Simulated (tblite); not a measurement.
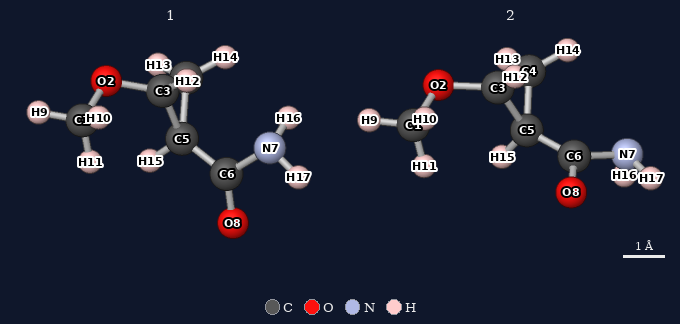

Two geometries of C5H9NO2 (charge −1, multiplicity 2), drawn at one scale. One is the start of a relaxation, the other its converged end. Style: ball-and-stick. Shown at a tilt.

The calculation used GFN2-xTB geometry optimisation, gas phase in tblite 0.8.0. 

Which geometry has the lower energy?

Structure 1 is the relaxed one. Over 140 geometry steps the energy falls by 18.2 kcal/mol. The largest move after the best rigid fit is that of H16, 1.95 Å. By element the largest moves are H 1.95 Å, O 1.87 Å, N 1.13 Å, C 0.62 Å. Some distances before and after: C4–C5 1.514 → 1.582 Å, C6–O8 1.243 → 1.294 Å, O2–C3 1.464 → 1.415 Å, N7–H16 0.999 → 1.025 Å. Among the angles between lasting bonds that change: N7–C6–O8 113.0° → 120.0°, C4–C5–C6 120.3° → 126.8°, C5–C6–N7 121.8° → 115.4°. Among other motions, torsion angles change about C5–C6 by about 85°.

Cost: the GFN2-xTB geometry optimisation behind this (17 atoms in its input) took 0.68 s (wall time) on one thread of Arm Neoverse V2, with a peak memory of 0.18 GiB. The host was shared with other jobs.
